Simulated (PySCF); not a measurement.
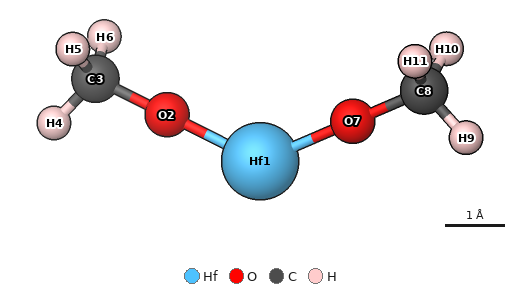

**Figure 1.** The input geometry of run A (ball-and-stick view, seen at a tilt; atoms are numbered from 1 in the order of the input). Sticks mark near contacts. Bond lengths as drawn: C–H 1.09 Å, C–O 1.41 Å and Hf–O 1.83 Å.

# Two runs on C2H6HfO2

System: C2H6HfO2, charge +2.
Method of run A: RKS PBE0, Hf def2-SVP with ECP60, O def2-SVP, C def2-SVP, H def2-SVP; non-relativistic Hamiltonian with a scalar-relativistic core potential; density fitting (PySCF 2.14.0).

Text and figures count atoms from 1; the logs count them from 0 in places.

### The input, run A
```python
mol = gto.M(atom='''
Hf     0.00000     0.00000     0.00000
O      1.67150     0.00000     0.74800
C      2.95850     0.00000     1.32400
H      3.70980     0.00000     0.53440
H      3.08020     0.89000     1.94140
H      3.08020    -0.89000     1.94140
O     -1.67150     0.00000     0.74800
C     -2.95850     0.00000     1.32400
H     -3.70980     0.00000     0.53440
H     -3.08020    -0.89000     1.94140
H     -3.08020     0.89000     1.94140''',
    basis={'Hf': 'def2-SVP', 'O': 'def2-SVP', 'C': 'def2-SVP', 'H': 'def2-SVP'},
    ecp={'Hf': 'def2-SVP'},
    charge=2, spin=0)
mf = dft.RKS(mol, xc='PBE0')
mf.grids.atom_grid = (50, 194)  # f atoms: at least (60, 302), unpruned
mf = mf.density_fit()  # Hf def2-universal-JKFIT, O def2-universal-JKFIT, C def2-universal-JKFIT, H def2-universal-JKFIT
mf.conv_tol = 1e-08; mf.max_cycle = 55
mf.kernel(dm0)
```

The script is an equivalent of the set-up of the self-consistent field. The run itself was carried out by a driver, which started from the orbitals of the step before it where there was one and computed the further properties.

Command:
```bash
OMP_NUM_THREADS=2 python <driver script>
```

Hardware: 2 threads of Arm Neoverse V2, 24 GiB of memory available, shared host.

### Output (run A)
```
init E= -276.928193970509
  HOMO = -0.724757266489784  LUMO = -0.630688941182566  gap/eV = 2.55973
cycle= 1 E= -276.860960529463  delta_E= 0.0672  |g|= 1.29  |ddm|= 3.25
  HOMO = -0.516844028466963  LUMO = -0.511198799361559  gap/eV = 0.15361
cycle= 2 E= -272.016057938657  delta_E= 4.84  |g|= 4.44  |ddm|=  4.4
  HOMO = -0.657666013707981  LUMO = -0.433159210694136  gap/eV = 6.10914
cycle= 3 E= -277.103311632515  delta_E= -5.09  |g|= 0.504  |ddm|= 4.25
  HOMO = -0.667972373747113  LUMO = -0.537710804805315  gap/eV = 3.54460
cycle= 4 E= -277.179413872259  delta_E= -0.0761  |g|= 0.187  |ddm|= 0.814
  HOMO = -0.678279124891499  LUMO = -0.523260061137009  gap/eV = 4.21828
cycle= 5 E= -277.188133730467  delta_E= -0.00872  |g|= 0.0374  |ddm|= 0.171
  HOMO = -0.674802076811879  LUMO = -0.516699563739653  gap/eV = 4.30219
cycle= 6 E= -277.188472468357  delta_E= -0.000339  |g|= 0.00871  |ddm|= 0.0403
  HOMO = -0.67579330884158  LUMO = -0.51688646366339  gap/eV = 4.32408
cycle= 7 E= -277.188490139999  delta_E= -1.77e-05  |g|= 0.00133  |ddm|= 0.00748
  HOMO = -0.675797658505104  LUMO = -0.516799968887039  gap/eV = 4.32655
cycle= 8 E= -277.188490555091  delta_E= -4.15e-07  |g|= 0.000234  |ddm|= 0.00137
  HOMO = -0.675810033426205  LUMO = -0.516815076595531  gap/eV = 4.32647
cycle= 9 E= -277.188490570829  delta_E= -1.57e-08  |g|= 5.12e-05  |ddm|= 0.000335
  HOMO = -0.675808075358206  LUMO = -0.516821158286287  gap/eV = 4.32625
cycle= 10 E= -277.188490571759  delta_E= -9.3e-10  |g|= 1.33e-05  |ddm|= 7.41e-05
  HOMO = -0.675806818887322  LUMO = -0.516821484947169  gap/eV = 4.32621
Extra cycle  E= -277.188490571658  delta_E= 1.01e-10  |g|= 2.86e-05  |ddm|= 3.41e-05
converged SCF energy = -277.188490571658
```

For run B the input was changed thus:
```diff
-Hf     0.00000     0.00000     0.00000
-O      1.67150     0.00000     0.74800
-C      2.95850     0.00000     1.32400
-H      3.70980     0.00000     0.53440
-H      3.08020     0.89000     1.94140
-H      3.08020    -0.89000     1.94140
-O     -1.67150     0.00000     0.74800
-C     -2.95850     0.00000     1.32400
-H     -3.70980     0.00000     0.53440
-H     -3.08020    -0.89000     1.94140
-H     -3.08020     0.89000     1.94140''',
+Hf    -0.00000    -0.00000    -0.41849
+O      1.45198     0.00000     0.66855
+C      2.41797     0.00000     1.74427
+H      3.41710     0.00000     1.28896
+H      2.25604     0.90461     2.34624
+H      2.25604    -0.90461     2.34624
+O     -1.45198     0.00000     0.66855
+C     -2.41797     0.00000     1.74427
+H     -3.41710     0.00000     1.28896
+H     -2.25604    -0.90461     2.34624
+H     -2.25604     0.90461     2.34624''',
```

Predict how the results change.

With the same method and basis, run B lies 11.4 kcal/mol lower. The LUMO goes from −14.06 to −13.81 eV. The number of SCF iterations is the same.

### Output (run B)
```
init E= -276.82408833614
  HOMO = -0.724889072329869  LUMO = -0.630029287890345  gap/eV = 2.58127
cycle= 1 E= -276.868573250054  delta_E= -0.0445  |g|= 1.31  |ddm|= 3.24
  HOMO = -0.50199078329274  LUMO = -0.474247786406444  gap/eV = 0.75493
cycle= 2 E= -272.299738590599  delta_E= 4.57  |g|= 4.44  |ddm|= 4.34
  HOMO = -0.657033515955142  LUMO = -0.425331402567274  gap/eV = 6.30494
cycle= 3 E= -277.120139564018  delta_E= -4.82  |g|= 0.511  |ddm|= 4.17
  HOMO = -0.666042303064276  LUMO = -0.528434471760395  gap/eV = 3.74450
cycle= 4 E= -277.19791258214  delta_E= -0.0778  |g|= 0.185  |ddm|= 0.803
  HOMO = -0.67660461517079  LUMO = -0.51427054534653  gap/eV = 4.41734
cycle= 5 E= -277.206401830333  delta_E= -0.00849  |g|= 0.0353  |ddm|= 0.165
  HOMO = -0.673989374043354  LUMO = -0.507490871969427  gap/eV = 4.53066
cycle= 6 E= -277.206718117385  delta_E= -0.000316  |g|= 0.00816  |ddm|= 0.0391
  HOMO = -0.675174301361309  LUMO = -0.50761354469488  gap/eV = 4.55956
cycle= 7 E= -277.206733822687  delta_E= -1.57e-05  |g|= 0.00149  |ddm|= 0.00712
  HOMO = -0.67517279184895  LUMO = -0.507528420063959  gap/eV = 4.56184
cycle= 8 E= -277.206734307719  delta_E= -4.85e-07  |g|= 0.000231  |ddm|= 0.00136
  HOMO = -0.675184307752524  LUMO = -0.507541877630029  gap/eV = 4.56178
cycle= 9 E= -277.206734323198  delta_E= -1.55e-08  |g|= 4.77e-05  |ddm|= 0.000297
  HOMO = -0.675185933802242  LUMO = -0.507547874363837  gap/eV = 4.56166
cycle= 10 E= -277.206734324071  delta_E= -8.73e-10  |g|= 8.99e-06  |ddm|= 7.31e-05
  HOMO = -0.675185066810564  LUMO = -0.507546487154595  gap/eV = 4.56168
Extra cycle  E= -277.206734324065  delta_E= 5.46e-12  |g|= 1.51e-05  |ddm|= 1.97e-05
converged SCF energy = -277.206734324065
```

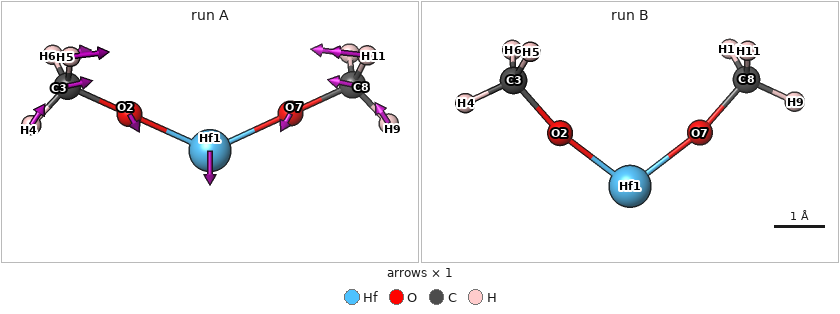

**Figure 2.** The two input geometries at one scale (ball-and-stick view, seen at a tilt). The pink arrows on the first give the shifts of the atoms after the best rigid fit, at true length. The largest moves after the best rigid fit, 0.83 Å, are those of H5, H6, H10 and H11. By element the largest moves are H 0.83 Å, Hf 0.73 Å, C 0.55 Å, O 0.45 Å. Among the contacts that change: O2–C3 1.410 → 1.446 Å, Hf1–O2 1.831 → 1.814 Å, C3–H4 1.090 → 1.098 Å.

### The two runs side by side

| quantity | run A | run B |
| --- | --- | --- |
| outcome | converged | converged |
| total energy (hartree) | −277.188491 | −277.206734 |
| HOMO (eV) | −18.39 | −18.37 |
| LUMO (eV) | −14.06 | −13.81 |
| SCF iterations | 10 | 10 |
| basis functions | 118 | 118 |
| wall time (shared host) | 4.7 s | 5.1 s |
